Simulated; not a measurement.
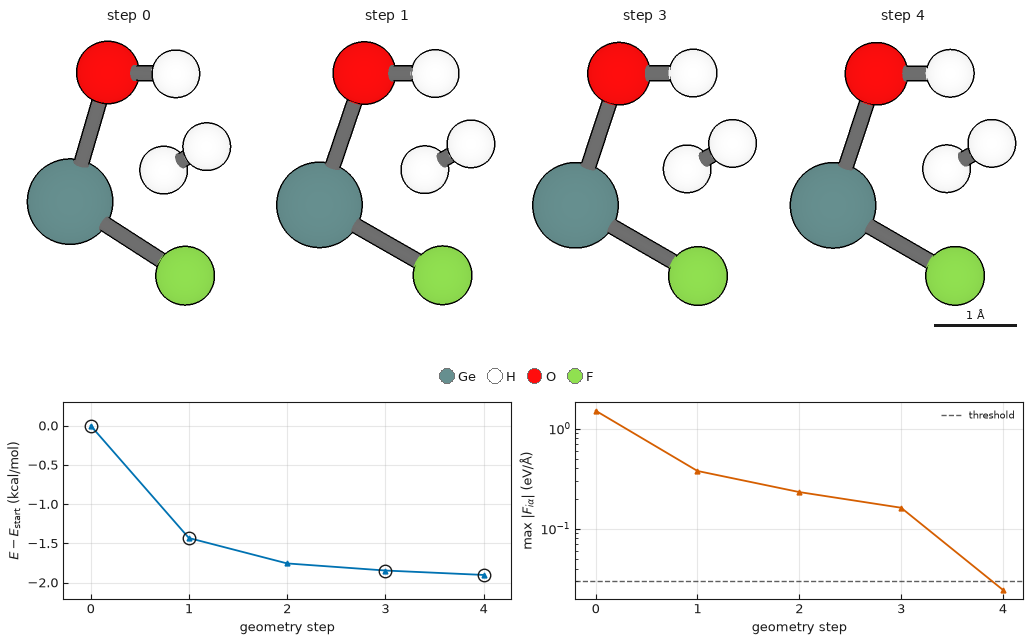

Frames of a relaxation of GeH3OF, marked on the history of the run. The picture is a ball-and-stick view, seen from a free direction.

The run was meant to prepare an end point of a later path (reaction) calculation, from a guessed geometry; whether the relaxed structure still is that end point isn't judged here.

Theory: RKS B3LYP/def2-SVP. Settings: no spin polarisation; force threshold 0.03 eV/Å; at most 50 steps.

Describe the path.

The atom that moves furthest after the best rigid fit is an H atom (0.37 Å). Largest moves by element: H 0.37 Å, Ge 0.35 Å, O 0.19 Å, F 0.14 Å. Among the contacts that change: H–H 0.718 → 0.761 Å, F–Ge 1.780 → 1.775 Å. After 4 geometry steps the energy has fallen by 1.90 kcal/mol. The largest force component goes from 1.5 to 0.024 eV/Å. From step 0 to 1: the Ge atom moves most (0.20 Å), energy −1.43 kcal/mol. From step 1 to 3: an H atom moves most (0.19 Å), energy −0.41 kcal/mol. From step 3 to 4: an H atom moves most (0.09 Å), energy −0.06 kcal/mol.

```csv
step,"E − E(0), kcal/mol","largest force component, eV/Å"
0,0.00,1.5067
1,-1.43,0.3769
2,-1.76,0.2320
3,-1.85,0.1618
4,-1.90,0.0245
```

Limits of the set-up: the start holds two separate molecules, 2.8 Å apart at their closest, whose relative position is a soft coordinate and is computed without a dispersion correction.

Cost: the B3LYP/def2-SVP relaxation behind this (6 atoms in its input) needed 11 s (wall time) on one thread of Arm Neoverse V2, with a peak memory of 0.16 GiB. The command was `dft run input.yaml --threads 1 --pin off --max-ram 2048MiB --backend cpu --events-out ev --progress --plain --runs-dir out`. The host was shared with other jobs. The program was a development build.
